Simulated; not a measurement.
CH$_{4}$F$_{2}$OSi

Input

```
crystal:
  periodic: [false, false, false]
  atoms:
    - {symbol: Si, position_ang: [-0.643707, 0.008971, 0.309396]}
    - {symbol: O, position_ang: [1.153321, 0.404218, 0.924974]}
    - {symbol: C, position_ang: [-0.391124, -0.720098, -1.200941]}
    - {symbol: H, position_ang: [1.598750, 0.159934, 0.089639]}
    - {symbol: F, position_ang: [-1.102233, 1.522485, 0.500125]}
    - {symbol: F, position_ang: [-1.050005, -0.759135, 1.631690]}
    - {symbol: H, position_ang: [1.365612, 1.315357, 1.170499]}
    - {symbol: H, position_ang: [-0.447262, -1.795169, -1.316151]}
    - {symbol: H, position_ang: [-0.483352, -0.136663, -2.109231]}
basis:
  gaussian: {orbitals: def2-TZVPP}
hamiltonian: {xc: pbe0, dispersion: d4}
output: {orbitals: {seedname: orbitals}}
```

Launched as:

```sh
dft run in.yaml --threads 4 --pin off --events-out ev --progress --plain --max-ram 9574MiB
```

The product side of a reaction path; geometry: PBE0-D4/def2-TZVP.

The calculation used RKS PBE0-D4/def2-TZVPP.

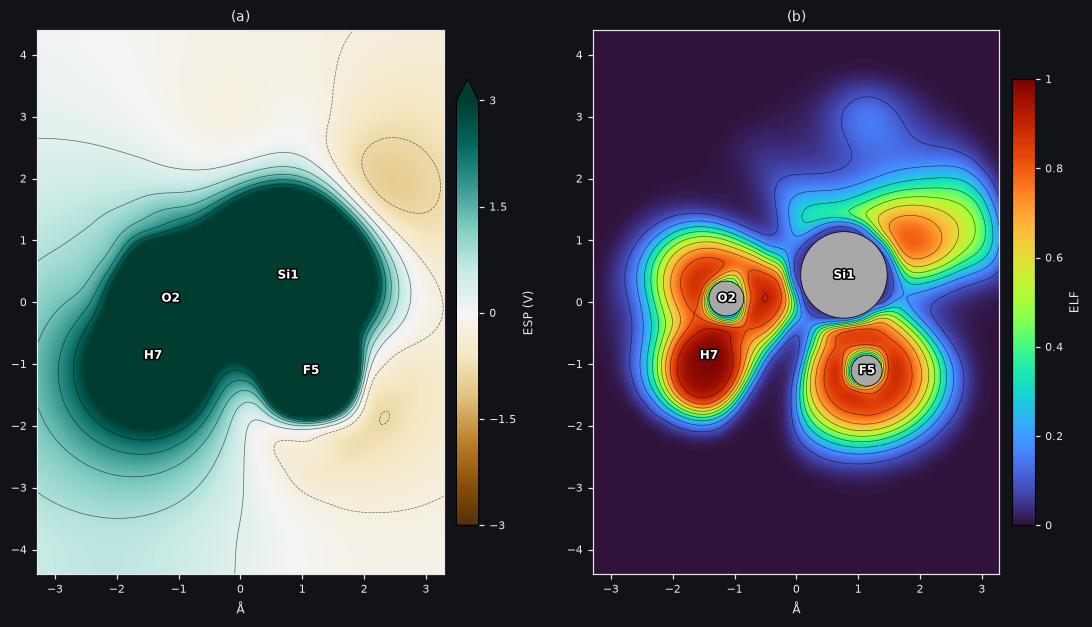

Figure 1. (a) molecular electrostatic potential; (b) electron localisation function on the plane of atoms O2, Si1 and F5. Grey discs cover the atomic cores in the ELF map.

What do the fields say about this system?

Answer.
- The section cuts through Si, O, F and H sites.
- Si–F (1.59 Å): the ELF peaks at about 0.85 in the valence shell of F, 0.6 Å from its nucleus, and is about 0.45 at the midpoint.
- Si–O (1.94 Å): the ELF peaks at about 0.90 in the valence shell of O, 0.6 Å from its nucleus, and is about 0.65 at the midpoint.
- O–H (0.97 Å): the ELF climbs to about 1 towards the hydrogen, as it does in any bond to H: a covalent bond by its length.
- The ELF also peaks beside F5, away from the bonds: lone-pair regions.
- In this plane, outside the dense part of the molecule, the potential is most negative (−1.0 V) near C3, which lies off the plane.

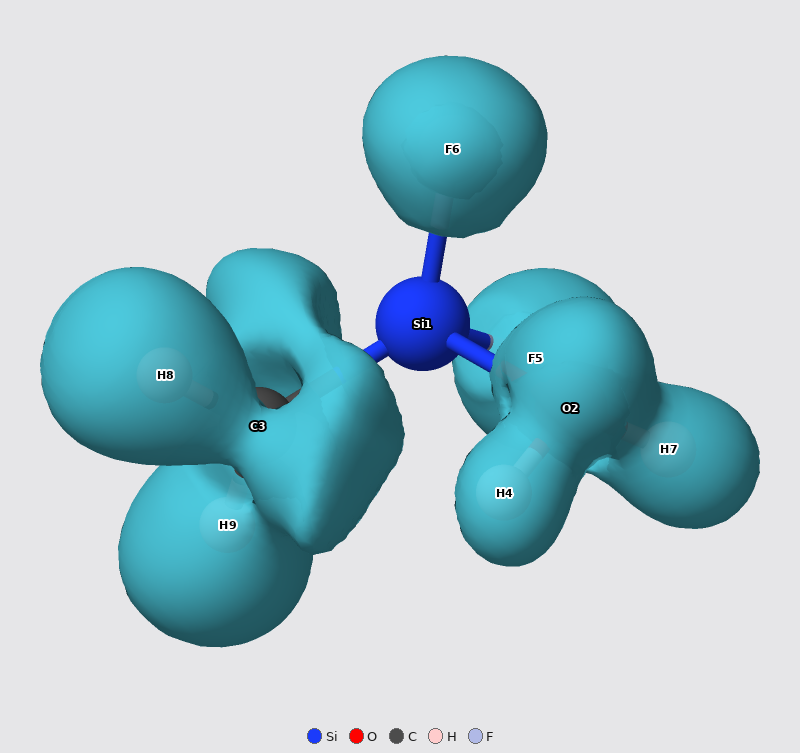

Figure 2. Isosurface of the ELF at 0.75 (cyan), seen at a tilt. Core shells and regions of very low density are left out.

What do the ELF domains correspond to?

Answer. At this value the surface marks out two regions wrapped around F (its lone pairs, merged into a ring or cap), one joined region spread over several atoms (C, H, Si), in which their bonds and any lone pairs are merged and one joined region spread over several atoms (H, O), in which their bonds and any lone pairs are merged.


Si–F (1.58 Å): the ELF peaks at about 0.85 in the valence shell of F, 0.6 Å from its nucleus, and is about 0.50 at the midpoint. C–Si (1.70 Å): the ELF peaks at about 0.90 between the atoms; localised, covalent bonding.

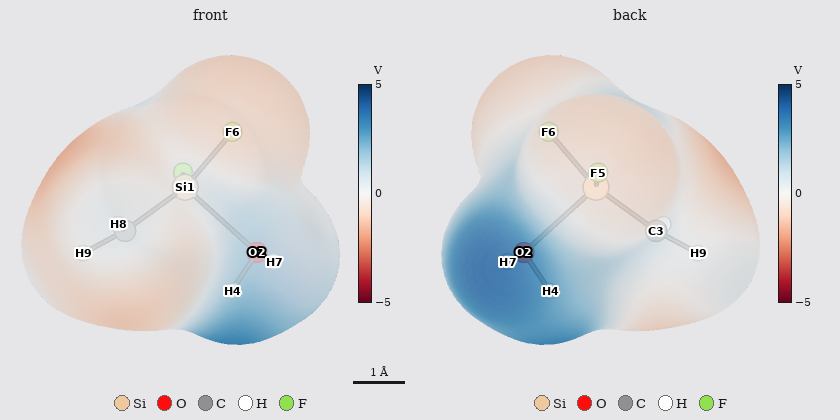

Figure 3. The molecular electrostatic potential painted on the density surface at 0.002 e/bohr³, seen from the front and from behind; red is negative and blue positive.

Where is the surface potential most negative and most positive?

Answer. The most negative region (about −1.5 V) lies over the π face of C3, the most positive (about +4.0 V) over H7.

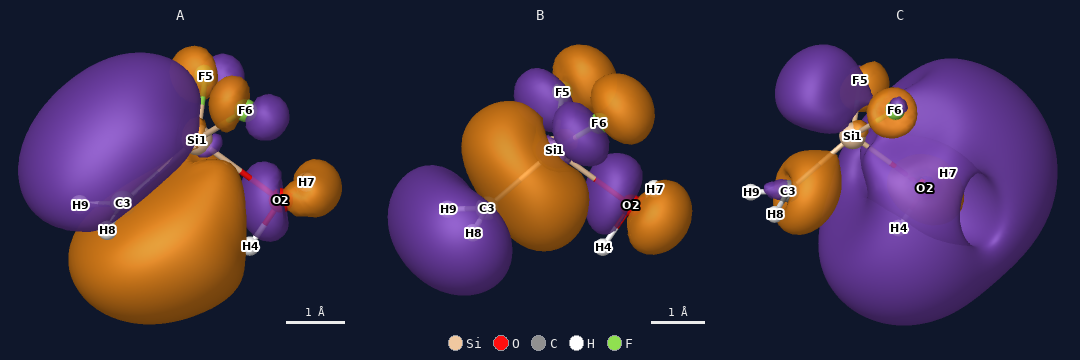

Figure 4. Three frontier orbitals at ±0.06 Å⁻³ᐟ² (orange and purple are the two phases), in no order.

Order the three orbitals by energy and name them.

Answer. B is the HOMO−1 (−10.07 eV). Its weight (Hirshfeld) is mainly on C3 (about 45 %), Si1 (about 20 %), H8 (about 10 %) and H9 (about 10 %). A is the HOMO (−5.57 eV). It lies mainly on C3 (about 60 %) and Si1 (about 25 %). C is the LUMO (−0.42 eV). Its weight (Hirshfeld) is mainly on H7 (about 40 %), H4 (about 20 %), O2 (about 20 %) and Si1 (about 15 %).

What is the HOMO–LUMO gap?

Answer. 5.15 eV between the orbital energies.

The PBE0-D4/def2-TZVPP run behind this (9 atoms in its input) took 1.9 s of wall time on 4 threads of Arm Neoverse V2. The host was shared, so the time is rough. The program was a development build.
